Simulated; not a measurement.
# Mo/GaN/TaN: conductance against the thickness of the layer, part 4 of 10

Aim: the conductance of Mo/GaN/TaN junctions as the barrier thickens. The lower electrode is Mo bcc(001), the upper one TaN rock salt(001); the barrier is GaN zinc blende(001) (Ga and Ga faces). In the first transport cell, after relaxation, the nearest pair of electrode and barrier is Mo–Ga at 2.81 Å, at a slant, at the lower face and Ta–Ga at 2.73 Å, at a slant, at the upper one. All share a net of side 3.217 Å, which strains the lower electrode by +2.1 %, the upper one by +2.9 % and the barrier by +0.0 %, against typed lattice constants near PBE's. The first steps treat the bulk electrodes alone.

PBE DFT, plane waves, PAW files (the session's first sound run).

So far. Step 4 (Relaxation): The largest force component on a free atom ends at 0.020 eV/Å. At one or more of this run's solves the program warned of density in the dipole ramp over its bound, where dipole, forces and levels can be off.

### Step 5. The open system: T(E)

This step: PBE DFT, plane waves, PAW files; ballistic transmission by layer matching between semi-infinite leads.

System of this step: Mo/GaN/TaN. The cell holds 44 atoms: 11 Mo, 5 Ga, 16 N and 12 Ta. Its edges and angles: a = 3.217 Å, b = 3.217 Å, c = 66.976 Å, α = 90.0°, β = 90.0°, γ = 90.0°. Regions: left electrode, 11 atoms (11 Mo); barrier, 9 atoms (5 Ga and 4 N); right electrode, 24 atoms (12 N and 12 Ta). Vacuum lies along c.

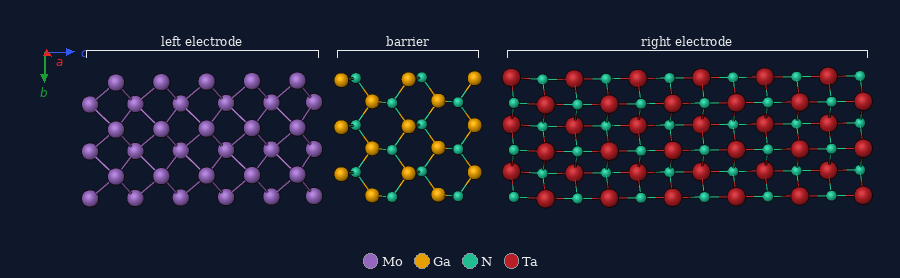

The cell of this step (molybdenum purple, gallium orange, nitrogen teal, tantalum red). 1×3×1 cells are drawn.

The relaxed core is set between ideal electrode layers (this cell holds 9 atomic planes between the electrodes; where that differs from the relaxed slab, whole periods were copied in or cut out without a new relaxation), which the solver continues as semi-infinite leads. A wide energy window on a coarse mesh (10×10) shows where the Fermi level lies against the barrier's bands; the projected density of states shows how far the metals' states reach in.

Input file input.yaml:

```yaml
crystal:
  lattice:
    - [3.217, 0.0, 0.0]
    - [0.0, 3.217, 0.0]
    - [0.0, 0.0, 66.9758733452]
  atoms:
    - { symbol: Mo, position: [0.03145481, 0.67857205, 0.1045152478] }
    - { symbol: Mo, position: [0.53145481, 0.17857205, 0.127831134] }
    - { symbol: Mo, position: [0.03145481, 0.67857205, 0.1511470201] }
    - { symbol: Mo, position: [0.53145481, 0.17857205, 0.1744629063] }
    - { symbol: Mo, position: [0.03145481, 0.67857205, 0.1977787925] }
    - { symbol: Mo, position: [0.53145481, 0.17857205, 0.2210946786] }
    - { symbol: Mo, position: [0.03145481, 0.67857205, 0.2444105648] }
    - { symbol: Mo, position: [0.53145481, 0.17857205, 0.2677264509] }
    - { symbol: Mo, position: [0.03145481, 0.67857205, 0.2910423371] }
    - { symbol: Mo, position: [0.53145481, 0.17857205, 0.3143582233] }
    - { symbol: Mo, position: [0.03154349, 0.67832589, 0.3348901404] }
    - { symbol: Ga, position: [0.53188234, 0.17795848, 0.3596378596] }
    - { symbol: "N", position: [0.03199695, 0.17731485, 0.3778663453] }
    - { symbol: Ga, position: [0.03226836, 0.67726766, 0.394780767] }
    - { symbol: "N", position: [0.53236156, 0.67692438, 0.4118450197] }
    - { symbol: Ga, position: [0.53227641, 0.17684642, 0.4287726012] }
    - { symbol: "N", position: [0.03261228, 0.17650631, 0.445796625] }
    - { symbol: Ga, position: [0.02906163, 0.67636645, 0.4627167525] }
    - { symbol: "N", position: [0.5341895, 0.67582422, 0.479837722] }
    - { symbol: Ga, position: [0.46025855, 0.17505346, 0.4971767875] }
    - { symbol: "N", position: [0.73891474, 0.68617268, 0.5357058907] }
    - { symbol: Ta, position: [0.23660487, 0.18515706, 0.5364866797] }
    - { symbol: "N", position: [0.17818251, 0.23889152, 0.5689512158] }
    - { symbol: Ta, position: [0.67818251, 0.73889152, 0.5689512158] }
    - { symbol: "N", position: [0.67818251, 0.73889152, 0.6016045694] }
    - { symbol: Ta, position: [0.17818251, 0.23889152, 0.6016045694] }
    - { symbol: "N", position: [0.17818251, 0.23889152, 0.6342579231] }
    - { symbol: Ta, position: [0.67818251, 0.73889152, 0.6342579231] }
    - { symbol: "N", position: [0.67818251, 0.73889152, 0.6669112767] }
    - { symbol: Ta, position: [0.17818251, 0.23889152, 0.6669112767] }
    - { symbol: "N", position: [0.17818251, 0.23889152, 0.6995646303] }
    - { symbol: Ta, position: [0.67818251, 0.73889152, 0.6995646303] }
    - { symbol: "N", position: [0.67818251, 0.73889152, 0.732217984] }
    - { symbol: Ta, position: [0.17818251, 0.23889152, 0.732217984] }
    - { symbol: "N", position: [0.17818251, 0.23889152, 0.7648713376] }
    - { symbol: Ta, position: [0.67818251, 0.73889152, 0.7648713376] }
    - { symbol: "N", position: [0.67818251, 0.73889152, 0.7975246913] }
    - { symbol: Ta, position: [0.17818251, 0.23889152, 0.7975246913] }
    - { symbol: "N", position: [0.17818251, 0.23889152, 0.8301780449] }
    - { symbol: Ta, position: [0.67818251, 0.73889152, 0.8301780449] }
    - { symbol: "N", position: [0.67818251, 0.73889152, 0.8628313985] }
    - { symbol: Ta, position: [0.17818251, 0.23889152, 0.8628313985] }
    - { symbol: "N", position: [0.17818251, 0.23889152, 0.8954847522] }
    - { symbol: Ta, position: [0.67818251, 0.73889152, 0.8954847522] }
kpoints:
  mp_grid: { grid: [8, 8, 1] }
scf:
  occupations: { method: fermi_dirac, width: 0.1 }
  max_iter: 150
hamiltonian:
  xc: pbe
output:
  transmission:
    kmesh: [10, 10]
    e_range: [-2.5, 2.5]
    de: 0.1
    leads: [[4, 5], [32, 34]]
  dos: { projected: true, e_range: [-6, 5], de: 0.05 }
  write_potential: true
  write_density: true
  volumetric_format: npy
  elf: true
```

Command:

```bash
dft run input.yaml --threads 8 --pin off --max-ram 24576MiB --backend cpu --events-out ev --progress --plain --runs-dir out
```

Numbers of over 12 decimals in the logs are rounded to 6 here.

Output:

```text
[...]
Crystal: 44 atoms, lattice volume = 693.139 Å³
Basis set: ecut = 420 eV, 13551 PW (Γ)
Bands: 273, of which v1, the nominal top of the filled ones, is band 228 counted from 1 (227 counted from 0)
Symmetry: 1 space group operations
[...]
k-points: 34 of 64 (time reversal used)
[...]
SCF iter   1: F=—  HF=-198779.739778 eV  |F-HF|=—  |Δ(HF+E_count)|=         —  Δρ=7.91e-3  dr2=5.71e1  ethr=1.77e-3  ⟨swp⟩=7.8  Hψ=41997  notcnv=0
[...]
SCF iter  11: F=-198779.549374 eV  HF=-198779.549374 eV  |F-HF|=1.08e-8  |Δ(HF+E_count)|=   8.53e-9  Δρ=7.65e-7  dr2=1.85e-8  ethr=2.20e-11  ⟨swp⟩=6.7  Hψ=23575  notcnv=0
SCF 1 converged in 11 iterations: F = -198779.549374 eV  dr2 = 1.85e-8
[...]
transmission: 344 of 3432 steps passed
transmission: 692 of 3432 steps passed
[...]
transmission: 3432 of 3432 steps passed
WARN: The output density's exchange-correlation potential varies sharply where the density is thin. Do not read a vacuum level from v_tot or v_xc, or from such a field of the output density. On a cell that repeats whose density bears no net charge and no dipole along the vacuum's axis use v_es (v_loc + v_h of the components); under efield.dipole_correction with no amplitude use v_es + v_field, which holds any externa [...]
SCF converged after 11 iterations
Free energy (F): -198779.549374 eV
[...]
Internal energy: -198778.801203 eV  (E = F + TS)
E sigma→0 (E₀):  -198779.175288 eV
Entropy (-TS):   -0.748171 eV (-17.004 meV/atom)
Fermi energy:    14.125042 eV
[...]
--- Band table (eV; the first three rows and the last of 34) ---
  k-point 0: bands = [... 224 lower, 13.0840, 13.0865, 13.1961, 13.3407, 13.3419, 13.3625, 13.4396, 13.5532, ... 41 higher]
  k-point 1: bands = [... 224 lower, 13.0173, 13.2610, 13.3111, 13.3319, 13.3908, 13.5257, 13.5605, 13.6305, ... 41 higher]
  k-point 2: bands = [... 224 lower, 13.4346, 13.4617, 13.6204, 13.6445, 13.6997, 13.8147, 13.9035, 14.0067, ... 41 higher]
  k-point 33: bands = [... 224 lower, 14.3506, 14.5953, 14.6598, 14.9833, 15.0002, 15.0888, 15.4240, 15.4685, ... 41 higher]
--- Transmission ---
  basis      : 89 plane waves across, 66 finite elements along
  points     : 52, standing for a mesh of 10 x 10
  energies   : 51 from -2.500000 to 2.500000 eV about the Fermi level, 0.100000 eV apart; the leads are filled to 0.000000 eV, and channels, transmission and decay are at 0.000000 eV
  crystal 0  : Mo1, at the sites [4, 5], period 1.5616 Å, over 15.62 Å; its Hamiltonian steps by up to 52.8 meV: too much for a lead, lay more layers or, if its atoms are ordered, name the step of that order
    offset         : up to 0.0000 Å between an atom of the period and one for which it stands
    channels       : 1.700000e0 a spin
    conductance    : none, the energies end too early or step too widely for 300 K: set another output.transmission.e_range or a lower de, or, where they end at an eighth of basis.ecutwfc, a higher one
    slowest decay  : 0.0366 /Å at (0.2000, 0.5000)
  crystal 1  : N1Ta1, at the sites [32, 34], period 2.1870 Å, over 24.06 Å; its Hamiltonian steps by up to 8.5 meV
[...]
channels       : 1.860000e0 a spin
[...]
slowest decay  : 0.0390 /Å at (-0.3000, 0.1000)
  junction   : crystal 0 to crystal 1, 14.73 to 47.25 Å
    transmission   : 1.049861e-3 a spin
[...]
```

The job ended after 7.7 min (8 threads of Arm Neoverse V1, shared host; peak memory 11 GiB; 58 min of CPU time).

Numbers from this step:

```yaml
free_energy: -198779.5494 eV
fermi_energy: 14.13 eV
level_to_which_the_leads_are_filled: 0 eV from the Fermi level
transmission_at_the_fermi_level_a_spin_zone_mean: 0.001050
channels_of_the_lower_lead: 1.7
channels_of_the_upper_lead: 1.86
potential_step_in_the_lower_lead: 52.8 meV
potential_step_in_the_upper_lead: 8.5 meV
```

One spin. Transmission, zone mean against energy, zero at the Fermi level:

| energy (eV) | transmission, zone mean |
| --- | --- |
| -2.50 | 0.0109 |
| -2.20 | 0.0186 |
| -1.90 | 0.0661 |
| -1.60 | 0.0231 |
| -1.30 | 0.00871 |
| -1.00 | 0.00134 |
| -0.70 | 0.00165 |
| -0.40 | 0.00173 |
| -0.10 | 0.00102 |
| 0.00 | 0.00105 |
| 0.10 | 0.00105 |
| 0.40 | 0.00111 |
| 0.70 | 0.00217 |
| 1.00 | 0.00264 |
| 1.30 | 0.0109 |
| 1.60 | 0.0286 |
| 1.90 | 0.0294 |
| 2.20 | 0.0522 |
| 2.50 | 0.0929 |

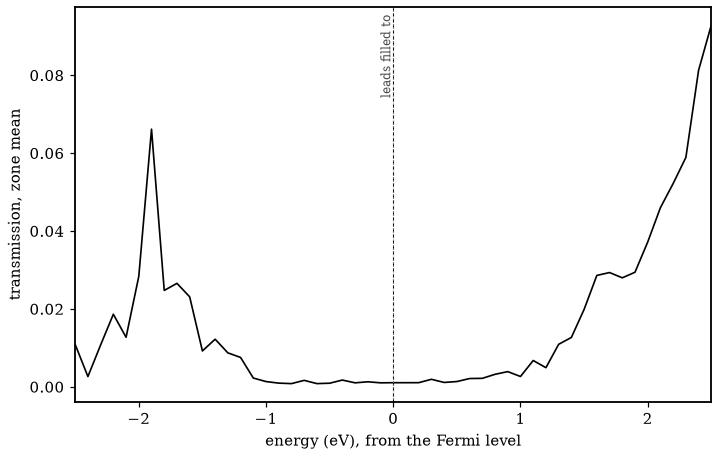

Transmission, zone mean, plotted against energy.

One spin. Table of open channels, zone mean by energy, zero at the Fermi level:

| energy (eV) | lower lead | upper lead |
| --- | --- | --- |
| -2.50 | 2.05 | 0.79 |
| -2.20 | 1.95 | 1.07 |
| -1.90 | 2.35 | 1.21 |
| -1.60 | 3.63 | 1.36 |
| -1.30 | 2.56 | 1.44 |
| -1.00 | 1.94 | 1.64 |
| -0.70 | 1.66 | 1.8 |
| -0.40 | 1.46 | 1.88 |
| -0.10 | 1.7 | 1.7 |
| 0.00 | 1.7 | 1.86 |
| 0.10 | 1.78 | 1.9 |
| 0.40 | 2.26 | 2.46 |
| 0.70 | 2.58 | 2.46 |
| 1.00 | 3.06 | 2.34 |
| 1.30 | 3.02 | 2.94 |
| 1.60 | 2.87 | 2.99 |
| 1.90 | 2.3 | 3.13 |
| 2.20 | 2.8 | 2.24 |
| 2.50 | 2.6 | 2.04 |

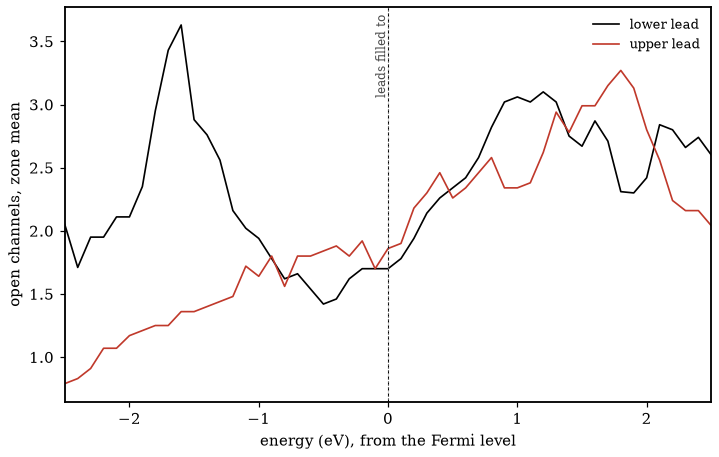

Open channels, zone mean against energy.

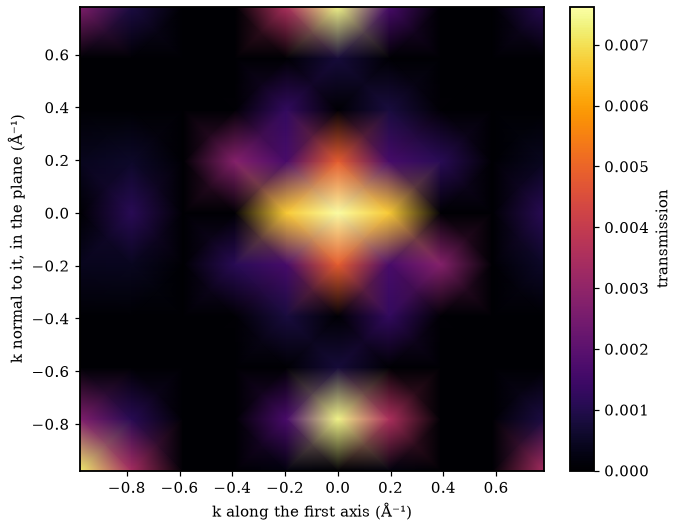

Transmission over k1 and k2. At 0.0000 eV from the Fermi level.

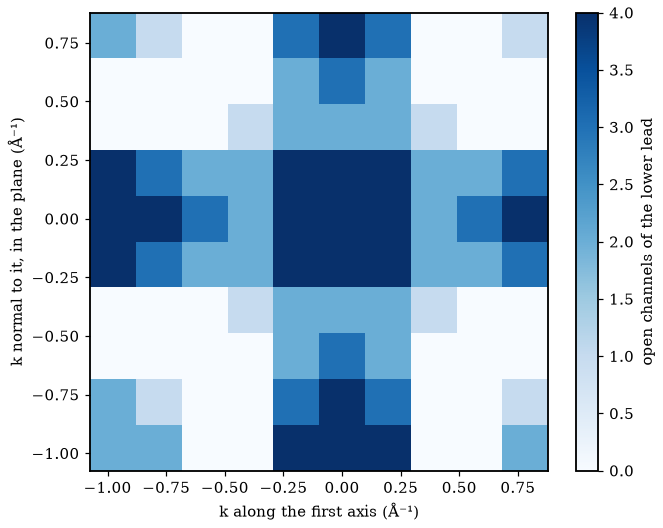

Open channels of the lower lead over k1 and k2. At 0.0000 eV from the Fermi level.

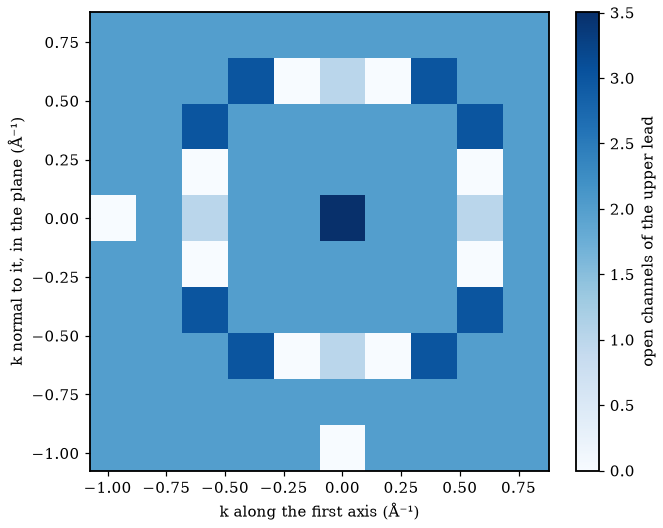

Open channels of the upper lead over k1 and k2. At 0.0000 eV from the Fermi level.

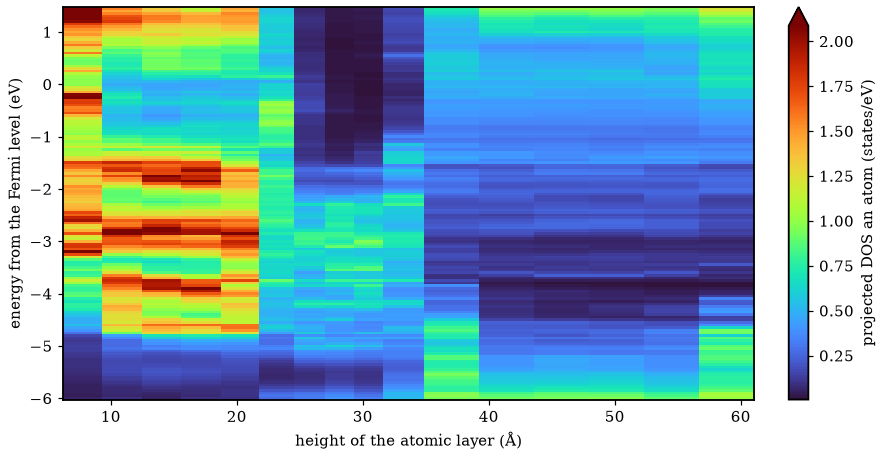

Projected DOS an atom over height of the atomic layer and energy from the Fermi level. Layers: Mo Mo Mo Mo Mo Mo Mo Mo Mo Mo Mo Ga N Ga N Ga N Ga N Ga TaN TaN TaN TaN TaN TaN TaN TaN TaN TaN TaN TaN; projections on atoms miss part of the total, and the computed bands can run out at the top of the range; a column is the mean of 2 neighbouring layers, the last of those left over.

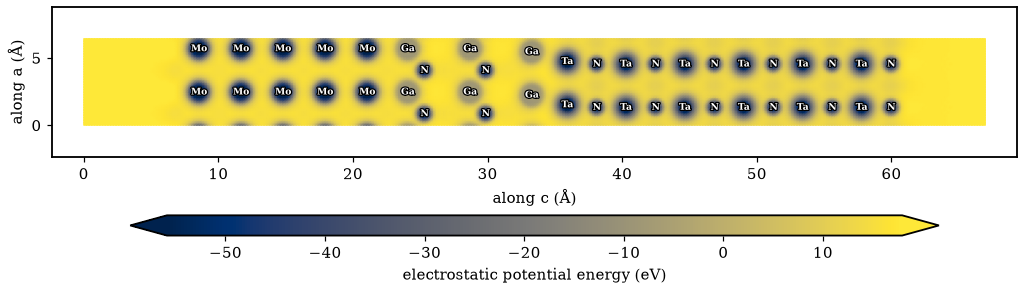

Electrostatic potential energy in the ca plane at fractional y = 0.177, with atoms of Mo and Ga and N and Ta within 0.2 Å of it. With pseudopotentials it is smooth inside the atoms' cores, unlike the true potential. The map starts off the cell's origin, so that atoms lie inside it.

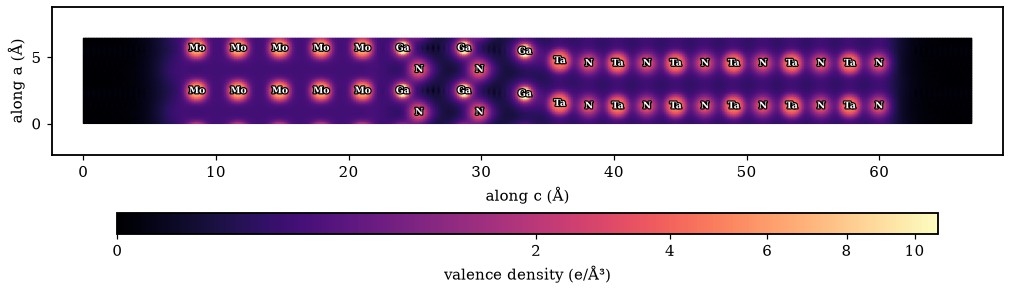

Valence density in the ca plane at fractional y = 0.177, with atoms of Mo and Ga and N and Ta within 0.2 Å of it. It is the smooth field of the valence electrons, not physical close to the nuclei. The map starts off the cell's origin, so that atoms lie inside it. The colour scale is stretched toward low values.

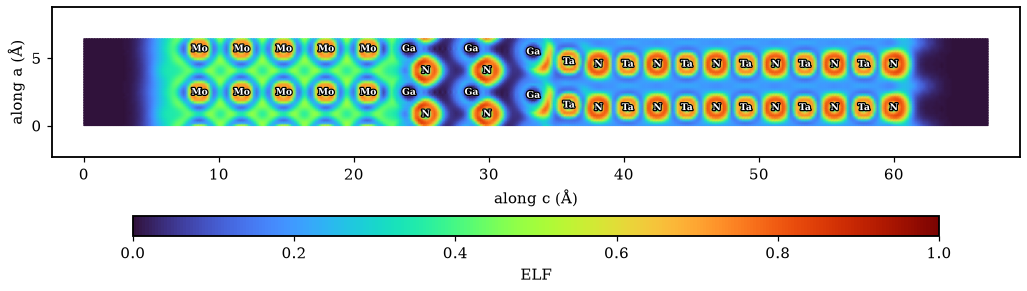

ELF in the ca plane at fractional y = 0.177, with atoms of Mo and Ga and N and Ta within 0.2 Å of it. It is the smooth field of the valence electrons, not physical close to the nuclei. The map starts off the cell's origin, so that atoms lie inside it.

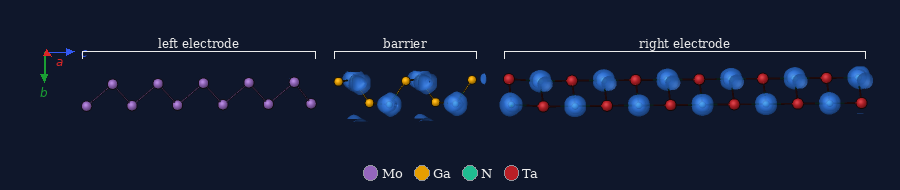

Surface of ELF = 0.77.

At the Fermi level the transmission is 0.0010, as a zone mean for one spin on this coarse mesh. At the Fermi level the layers of this cell's barrier hold from 0.0087 to 0.25 states an eV and atom. In the worse lead the potential repeats within 53 meV, which the program flags as too much for a lead, so G carries that doubt.

(Continued in part 5 of 10.)

[Logs are printed without paths, hosts, clocks, repeated set-up lines and the standing remarks that a program may print on its own settings, such as how far it seeks lower states.]

[Hosts, paths, dates, database ids (printed as entryN), source tags and the programs' standing remarks are cut or masked in the printed files.]
